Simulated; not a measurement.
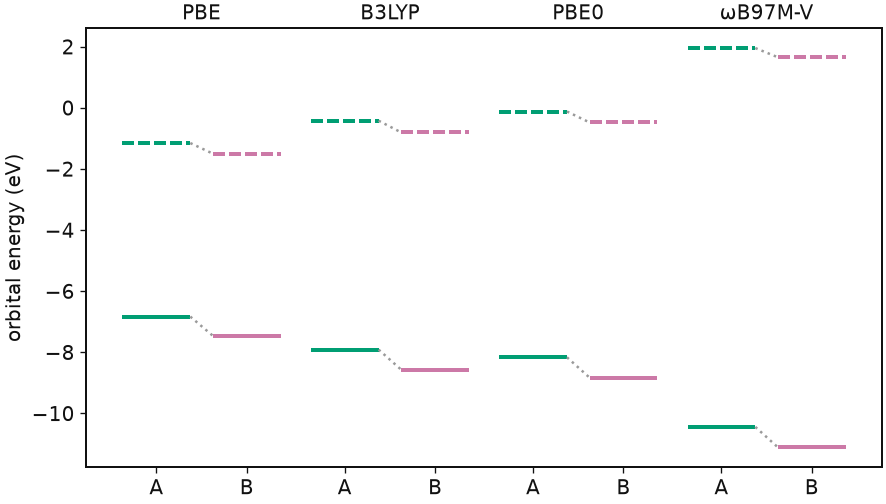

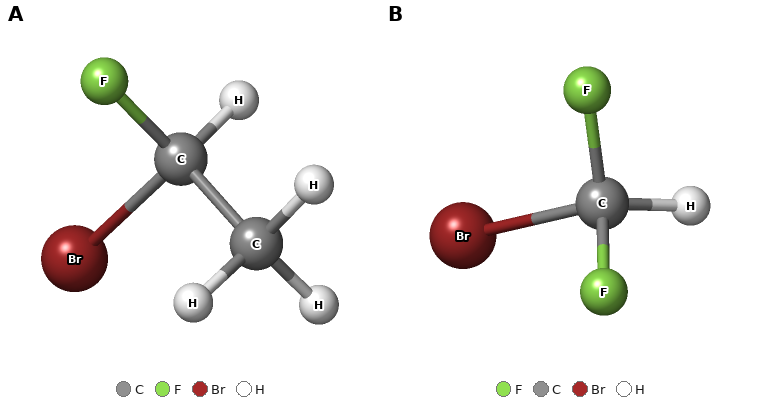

One change: A, C₂H₄BrF (SMILES C[C@H](F)Br), becomes B, CHBrF₂ (SMILES FC(F)Br). CH₃ on C is replaced by F. HOMO (solid) and LUMO (dashed) computed in def2-TZVPP at PBE0-D4/def2-TZVP geometries, both minima by their frequencies, gas phase. Empty levels above zero depend strongly on the basis.

### What does the change do to HOMO and LUMO?

PBE: the HOMO falls by 0.63 eV, the LUMO falls by 0.35 eV, and the separation goes from 5.68 to 5.96 eV. B3LYP: the HOMO falls by 0.66 eV, the LUMO falls by 0.38 eV, and the separation goes from 7.49 to 7.77 eV. PBE0: the HOMO falls by 0.67 eV, the LUMO falls by 0.36 eV, and the separation goes from 8.04 to 8.35 eV. ωB97M-V: the HOMO falls by 0.67 eV, the LUMO falls by 0.30 eV, and the separation goes from 12.40 to 12.77 eV.

### Do the functionals agree on the effect?

They agree on the direction for both levels; the HOMO shift lies between −0.67 and −0.63 eV and the LUMO shift between −0.38 and −0.30 eV, while the separations themselves differ by up to 6.8 eV between functionals.
